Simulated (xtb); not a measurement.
CH3BrClFSn: frequency calculation

- system: CH3BrClFSn, SMILES [CH3][Sn]([F])([Cl])[Br]
- method: GFN1-xTB (xtb 6.7.1)

The geometry was optimised with GFN1-xTB.

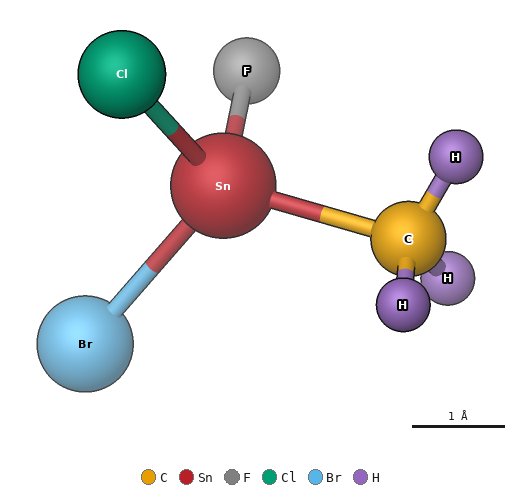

The structure (ball-and-stick view, seen at a tilt). Sticks mark near contacts. Bond lengths as drawn: Br–Sn 2.49 Å, Cl–Sn 2.31 Å, C–H 1.08 Å, C–Sn 2.16 Å and F–Sn 1.92 Å.

**Input file (input.xyz)**
```
8

C      0.08279400    -0.78327400     1.01408700
Sn    -0.02266400     0.55763900    -0.67440600
F     -0.77544000    -0.54724800    -2.04693900
Cl     2.01530000     1.22787500    -1.53872000
Br    -1.59234200     2.49068200    -0.53504100
H      0.72077400    -1.60298300     0.72297100
H      0.49551600    -0.22887400     1.84212200
H     -0.92393800    -1.11380700     1.21592600
```

**File xcontrol**
```
$symmetry
   desy=0.001
$end
```

Launched with:
```bash
xtb input.xyz --input xcontrol --hess --gfn 1 > xtb.out 2> xtb.err
```

**Log**
```
* xtb version 6.7.1
   ID    Z sym.   atoms
    1    6 C      1
    2   50 Sn     2
    3    9 F      3
    4   17 Cl     4
    5   35 Br     5
    6    1 H      6-8

           -------------------------------------------------
          |                Calculation Setup                |
           -------------------------------------------------

          program call               : xtb input.xyz --input xcontrol --hess --gfn 1
          coordinate file            : input.xyz
          omp threads                :                     1

           -------------------------------------------------
          |                 G F N 1 - x T B                 |
           -------------------------------------------------

      * Hamiltonian:
        H0-scaling (s, p, d)           1.850000    2.250000    2.000000
        zeta-weighting                 0.000000
      * Dispersion:
        s8                             2.400000
        a1                             0.630000
        a2                             5.000000
        s9                             0.000000
      * Repulsion:
        kExp                           1.500000
        rExp                           1.000000
      * Coulomb:
        alpha                          2.000000
        third order                    atomic
        anisotropic                    false
      * Halogen bond correction:
        rad-scale                      1.300000
        damping                        0.440000

          ...................................................
          :                      SETUP                      :
          :.................................................:
          :  # basis functions                  44          :
          :  # atomic orbitals                  41          :
          :  # shells                           19          :
          :  # electrons                        32          :
          :  # halogen bonds                     0          :
          :  max. iterations                   250          :
          :  Hamiltonian                  GFN1-xTB          :
          :  restarted?                      false          :
          :  GBSA solvation                  false          :
          :  PC potential                    false          :
          :  electronic temp.          300.0000000     K    :
          :  accuracy                    1.0000000          :
          :  -> integral cutoff          0.2500000E+02      :
          :  -> integral neglect         0.1000000E-07      :
          :  -> SCF convergence          0.1000000E-05 Eh   :
          :  -> wf. convergence          0.2000000E-04 e    :
          :  Broyden damping             0.4000000          :
          :  net charge                          0          :
          :  unpaired electrons                  0          :
          ...................................................

 iter      E             dE          RMSdq      gap      omega  full diag
   1    -19.4744018 -0.194744E+02  0.638E+00    2.41       0.0  T
   2    -19.5405584 -0.661566E-01  0.418E+00    3.11       1.0  T
   3    -19.6291273 -0.885689E-01  0.274E+00    2.83       1.0  T
   4    -19.6488252 -0.196979E-01  0.324E-01    3.32       1.0  T
   5    -19.6490982 -0.272991E-03  0.843E-02    3.30       1.0  T
   6    -19.6491174 -0.191903E-04  0.245E-02    3.31       1.4  T
   7    -19.6491181 -0.727809E-06  0.663E-03    3.31       5.3  T
   8    -19.6491182 -0.540851E-07  0.230E-03    3.31      15.4  T
   9    -19.6491182 -0.198188E-08  0.673E-04    3.31      52.5  T
  10    -19.6491182 -0.633177E-08  0.813E-05    3.31     435.0  T
  11    -19.6491182 -0.772538E-10  0.331E-05    3.31    1067.3  T

   *** convergence criteria satisfied after 11 iterations ***

         #    Occupation            Energy/Eh            Energy/eV
      -------------------------------------------------------------
         1        2.0000           -0.9657917             -26.2805
       ...           ...                  ...                  ...
        10        2.0000           -0.5046190             -13.7314
        11        2.0000           -0.4863302             -13.2337
        12        2.0000           -0.4843126             -13.1788
        13        2.0000           -0.4761278             -12.9561
        14        2.0000           -0.4673469             -12.7172
        15        2.0000           -0.4614501             -12.5567
        16        2.0000           -0.4596634             -12.5081 (HOMO)
        17                         -0.3381139              -9.2005 (LUMO)
        18                         -0.1924238              -5.2361
        19                         -0.1794582              -4.8833
        20                         -0.1736393              -4.7250
        21                         -0.1280167              -3.4835
       ...                                ...                  ...
        41                          0.7466258              20.3167
      -------------------------------------------------------------
                  HL-Gap            0.1215495 Eh            3.3075 eV
             Fermi-level           -0.3988886 Eh          -10.8543 eV

 SCC (total)                   0 d,  0 h,  0 min,  0.011 sec
 SCC setup                      ...        0 min,  0.000 sec (  0.963%)
 Dispersion                     ...        0 min,  0.000 sec (  0.398%)
 classical contributions        ...        0 min,  0.000 sec (  0.155%)
 integral evaluation            ...        0 min,  0.003 sec ( 26.995%)
 iterations                     ...        0 min,  0.003 sec ( 30.055%)
 molecular gradient             ...        0 min,  0.005 sec ( 39.994%)
 printout                       ...        0 min,  0.000 sec (  1.351%)

         :::::::::::::::::::::::::::::::::::::::::::::::::::::
         ::                     SUMMARY                     ::
         :::::::::::::::::::::::::::::::::::::::::::::::::::::
         :: total energy             -19.580661454878 Eh    ::
         :: gradient norm              0.000043611505 Eh/a0 ::
         :: HOMO-LUMO gap              3.307531021307 eV    ::
         ::.................................................::
         :: SCC energy               -19.649118207270 Eh    ::
         :: -> electrostatic           0.029155689980 Eh    ::
         :: repulsion energy           0.071725157380 Eh    ::
         :: dispersion energy         -0.003268404989 Eh    ::
         :: halogen bond corr.         0.000000000000 Eh    ::
         :: add. restraining           0.000000000000 Eh    ::
         :: total charge              -0.000000000000 e     ::
         :::::::::::::::::::::::::::::::::::::::::::::::::::::

           -------------------------------------------------
          |                Numerical Hessian                |
           -------------------------------------------------
step length          :   0.00500
SCC accuracy         :   0.30000
Hessian scale factor :   1.00000
frozen atoms in %    :   0.00000    0
RMS gradient         :   0.00004
estimated CPU  time      0.01 min

writing file <hessian>.

 projected vibrational frequencies (cm⁻¹)
eigval :       -0.00    -0.00    -0.00    -0.00     0.00     0.00
eigval :       21.85    74.84    85.47    94.81   115.72   121.82
eigval :      271.38   354.56   452.42   500.46   718.68   719.36
eigval :     1161.96  1397.10  1400.59  3103.66  3175.37  3177.05
           -------------------------------------------------
          |                Property Printout                |
           -------------------------------------------------

    * Orbital Energies and Occupations

         #    Occupation            Energy/Eh            Energy/eV
      -------------------------------------------------------------
         1        2.0000           -0.9657917             -26.2805
       ...           ...                  ...                  ...
         4        2.0000           -0.7205110             -19.6061
         5        2.0000           -0.6554544             -17.8358
         6        2.0000           -0.5579154             -15.1817
         7        2.0000           -0.5564109             -15.1407
         8        2.0000           -0.5084941             -13.8368
         9        2.0000           -0.5068547             -13.7922
        10        2.0000           -0.5046191             -13.7314
        11        2.0000           -0.4863300             -13.2337
        12        2.0000           -0.4843127             -13.1788
        13        2.0000           -0.4761279             -12.9561
        14        2.0000           -0.4673467             -12.7172
        15        2.0000           -0.4614493             -12.5567
        16        2.0000           -0.4596626             -12.5081 (HOMO)
        17                         -0.3381137              -9.2005 (LUMO)
        18                         -0.1924235              -5.2361
        19                         -0.1794579              -4.8833
        20                         -0.1736392              -4.7250
        21                         -0.1280165              -3.4835
        22                         -0.1153082              -3.1377
        23                         -0.1122364              -3.0541
        24                         -0.1055300              -2.8716
        25                         -0.0895563              -2.4370
        26                         -0.0709830              -1.9315
        27                         -0.0576370              -1.5684
       ...                                ...                  ...
        41                          0.7466260              20.3167
      -------------------------------------------------------------
                  HL-Gap            0.1215490 Eh            3.3075 eV
             Fermi-level           -0.3988882 Eh          -10.8543 eV

  Mulliken/CM5 charges         n(s)   n(p)   n(d)
     1C    -0.07073 -0.22321   1.048  3.023  0.000
     2Sn    0.42165  0.44007   1.922  1.254  0.402
     3F    -0.33794 -0.36826   1.831  5.507  0.000
     4Cl   -0.12018 -0.12659   1.946  5.182 -0.008
     5Br   -0.05805 -0.04783   1.969  5.108 -0.020
     6H     0.06017  0.11378   0.940  0.000  0.000
     7H     0.04677  0.10016   0.953  0.000  0.000
     8H     0.05830  0.11188   0.942  0.000  0.000

Wiberg/Mayer (AO) data.
largest (>0.10) Wiberg bond orders for each atom

 ---------------------------------------------------------------------------
     #   Z sym  total        # sym  WBO       # sym  WBO       # sym  WBO
 ---------------------------------------------------------------------------
     1   6 C    3.981 --     7 H    0.999     8 H    0.996     6 H    0.996
                             2 Sn   0.418     5 Br   0.240     4 Cl   0.209
                             3 F    0.123
     2  50 Sn   2.883 --     4 Cl   0.868     3 F    0.829     5 Br   0.783
                             1 C    0.418
     3   9 F    1.117 --     2 Sn   0.829     1 C    0.123
     4  17 Cl   1.294 --     2 Sn   0.868     1 C    0.209     5 Br   0.137
     5  35 Br   1.248 --     2 Sn   0.783     1 C    0.240     4 Cl   0.137
     6   1 H    0.996 --     1 C    0.996
     7   1 H    0.999 --     1 C    0.999
     8   1 H    0.996 --     1 C    0.996
 ---------------------------------------------------------------------------

Topologies differ in total number of bonds
Writing topology from bond orders to xtbtopo.mol

 dipole moment from electron density (au)
     X       Y       Z
   0.3423  -0.4660   2.0200  total (Debye):    5.341

           -------------------------------------------------
          |               Frequency Printout                |
           -------------------------------------------------
 projected vibrational frequencies (cm⁻¹)
eigval :       -0.00    -0.00    -0.00    -0.00     0.00     0.00
eigval :       21.85    74.84    85.47    94.81   115.72   121.82
eigval :      271.38   354.56   452.42   500.46   718.68   719.36
eigval :     1161.96  1397.10  1400.59  3103.66  3175.37  3177.05
 reduced masses (amu)
   1: 50.50   2: 76.88   3: 70.66   4: 79.23   5: 65.77   6: 48.38   7:  1.33   8: 54.50
Molecule has no symmetry elements
It seems to be the C1 point group
   9: 36.25  10: 35.37  11: 33.49  12: 32.51  13: 77.97  14: 61.83  15: 33.67  16: 28.39
  17:  2.93  18:  2.92  19:  3.00  20:  1.71  21:  1.71  22:  1.19  23:  2.06  24:  2.07
 IR intensities (km·mol⁻¹)
   1:  2.58   2:  0.47   3:  0.67   4:  0.53   5:  0.01   6:  2.20   7:  0.00   8:  3.27
   9:  2.96  10:  2.92  11: 17.07  12: 20.48  13: 11.77  14: 83.82  15: 95.70  16: 69.66
  17: 84.87  18: 55.83  19: 19.01  20: 12.61  21:  7.53  22: 11.24  23:  0.99  24:  2.67
 Raman intensities (Ä⁴*amu⁻¹)
   1:  0.00   2:  0.00   3:  0.00   4:  0.00   5:  0.00   6:  0.00   7:  0.00   8:  0.00
   9:  0.00  10:  0.00  11:  0.00  12:  0.00  13:  0.00  14:  0.00  15:  0.00  16:  0.00
  17:  0.00  18:  0.00  19:  0.00  20:  0.00  21:  0.00  22:  0.00  23:  0.00  24:  0.00
 output can be read by thermo (or use thermo option).
 writing <g98.out> molden fake output.
 recommended (thermochemical) frequency scaling factor: 1.0
           -------------------------------------------------
          |             Thermodynamic Functions             |
           -------------------------------------------------

c1  symmetry found (for desy threshold:  0.10E-02) used in thermo

          ...................................................
          :                      SETUP                      :
          :.................................................:
          :  # frequencies                          18      :
          :  # imaginary freq.                       0      :
          :  linear?                             false      :
          :  only rotor calc.                    false      :
          :  symmetry                               c1      :
          :  rotational number                       1      :
          :  scaling factor                  1.0000000      :
          :  rotor cutoff                   50.0000000 cm⁻¹ :
          :  imag. cutoff                  -20.0000000 cm⁻¹ :
          :.................................................:

    mode    ω/cm⁻¹     T·S(HO)/kcal·mol⁻¹    T·S(FR)/kcal·mol⁻¹   T·S(vib)
   ------------------------------------------------------------------------
       1     21.85    -1.92574 (  3.52%)    -1.30139 ( 96.48%)    -1.32334
       2     74.84    -1.19907 ( 83.39%)    -0.93691 ( 16.61%)    -1.15553
       3     85.47    -1.12138 ( 89.52%)    -0.89760 ( 10.48%)    -1.09792
       4     94.81    -1.06089 ( 92.82%)    -0.86689 (  7.18%)    -1.04696
       5    115.72    -0.94534 ( 96.63%)    -0.80788 (  3.37%)    -0.94071
       6    121.82    -0.91569 ( 97.24%)    -0.79265 (  2.76%)    -0.91229
       7    271.38    -0.47328 ( 99.88%)    -0.55542 (  0.12%)    -0.47337
   ------------------------------------------------------------------------

   temp. (K)  partition function   enthalpy   heat capacity  entropy
                                   cal/mol     cal/K/mol   cal/K/mol   J/K/mol
 298.15  VIB  0.310E+04             3846.228     18.311     26.556
         ROT  0.768E+06              888.752      2.981     29.910
         INT  0.238E+10             4734.980     21.292     56.467
         TR   0.425E+28             1481.254      4.968     42.638
         TOT                        6216.2339    26.2597    99.1050   414.6554

       T/K    H(0)-H(T)+PV         H(T)/Eh          T*S/Eh         G(T)/Eh
   ------------------------------------------------------------------------
    298.15    0.990620E-02    0.485146E-01    0.470880E-01    0.142657E-02
   ------------------------------------------------------------------------

         :::::::::::::::::::::::::::::::::::::::::::::::::::::
         ::                  THERMODYNAMIC                  ::
         :::::::::::::::::::::::::::::::::::::::::::::::::::::
         :: total free energy         -19.579234888862 Eh   ::
         ::.................................................::
         :: total energy              -19.580661454895 Eh   ::
         :: zero point energy           0.038608355280 Eh   ::
         :: G(RRHO) w/o ZPVE           -0.037181789248 Eh   ::
         :: G(RRHO) contrib.            0.001426566033 Eh   ::
         :::::::::::::::::::::::::::::::::::::::::::::::::::::

           -------------------------------------------------
          | TOTAL ENERGY              -19.580661454895 Eh   |
          | TOTAL ENTHALPY            -19.532146900279 Eh   |
          | TOTAL FREE ENERGY         -19.579234888862 Eh   |
          | GRADIENT NORM               0.000044491807 Eh/α |
          | HOMO-LUMO GAP               3.307515854403 eV   |
           -------------------------------------------------

------------------------------------------------------------------------
------------------------------------------------------------------------
 total:
 *  cpu-time:     0 d,  0 h,  0 min,  0.493 sec
 * ratio c/w:     0.999 speedup
 SCF:
 *  cpu-time:     0 d,  0 h,  0 min,  0.011 sec
 * ratio c/w:     0.998 speedup
 analytical hessian:
 *  cpu-time:     0 d,  0 h,  0 min,  0.469 sec
 * ratio c/w:     0.999 speedup
```

**File vibspectrum**
```
$vibrational spectrum
#  mode     symmetry     wave number   IR intensity    selection rules
#                         cm**(-1)      (km*mol⁻¹)        IR
     1                      -0.00         0.00000          -
     2                      -0.00         0.00000          -
     3                      -0.00         0.00000          -
     4                      -0.00         0.00000          -
     5                       0.00         0.00000          -
     6                       0.00         0.00000          -
     7        a             21.85         0.00249         NO
     8        a             74.84         3.26519         YES
     9        a             85.47         2.96011         YES
    10        a             94.81         2.91670         YES
    11        a            115.72        17.07159         YES
    12        a            121.82        20.47718         YES
    13        a            271.38        11.77257         YES
    14        a            354.56        83.82176         YES
    15        a            452.42        95.70105         YES
    16        a            500.46        69.65937         YES
    17        a            718.68        84.86561         YES
    18        a            719.36        55.82992         YES
    19        a           1161.96        19.01256         YES
    20        a           1397.10        12.60770         YES
    21        a           1400.59         7.53307         YES
    22        a           3103.66        11.24279         YES
    23        a           3175.37         0.98676         YES
    24        a           3177.05         2.67447         YES
$end
```

**Standard error**
```
normal termination of xtb
```

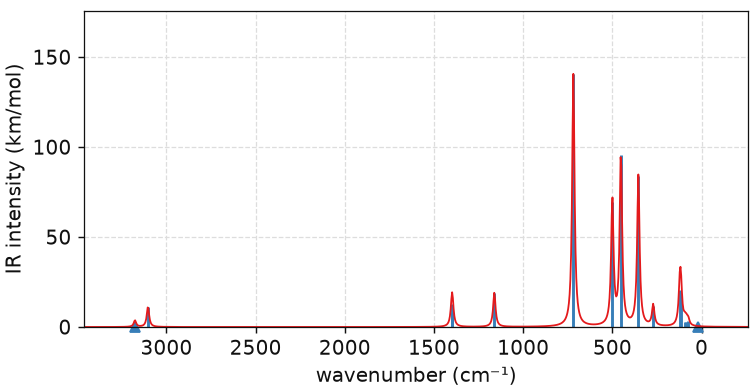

Harmonic infrared spectrum, unscaled: sticks (degenerate modes added up, dark ones marked on the axis) with a Lorentzian envelope of 16 cm⁻¹ full width, scaled to the tallest stick. 18 modes from 22 to 3177 cm⁻¹, none imaginary. The strongest line is at 719 cm⁻¹ (141 km/mol).

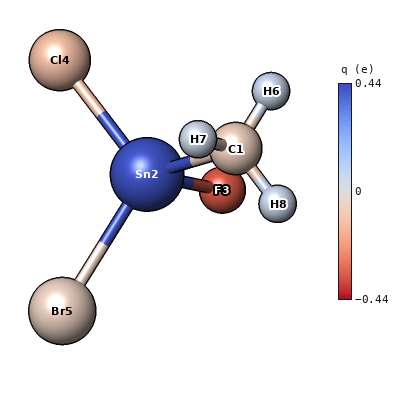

Mulliken charges, as the colour of each atom (ball-and-stick view, seen at a tilt; atoms are numbered from 1 in the order of the input). By element: C −0.07, Sn +0.42, F −0.34, Cl −0.12, Br −0.06 and H +0.05 to +0.06 e.

**Key numbers**

- outcome: converged
- electrons treated: 32
- total energy: −19.580661 hartree
- dispersion energy: −0.003268 hartree
- basis functions: 44
- HOMO: −12.51 eV
- LUMO: −9.20 eV
- zero-point energy: 0.038608 hartree
- dipole moment: 5.34 D
- wavenumbers, lowest and highest: 22 and 3177 cm⁻¹
- hardware: 1 thread of Intel Xeon @ 2.70GHz, 189 GiB of memory available, shared host
- wall time: 0.52 s
- peak memory: 0.072 GiB

Settings chosen away from the usual ones: method = gfn1-xtb; task = frequencies; x = {"symmetry_threshold": 0.001}; geo = {"prev": "A"}.
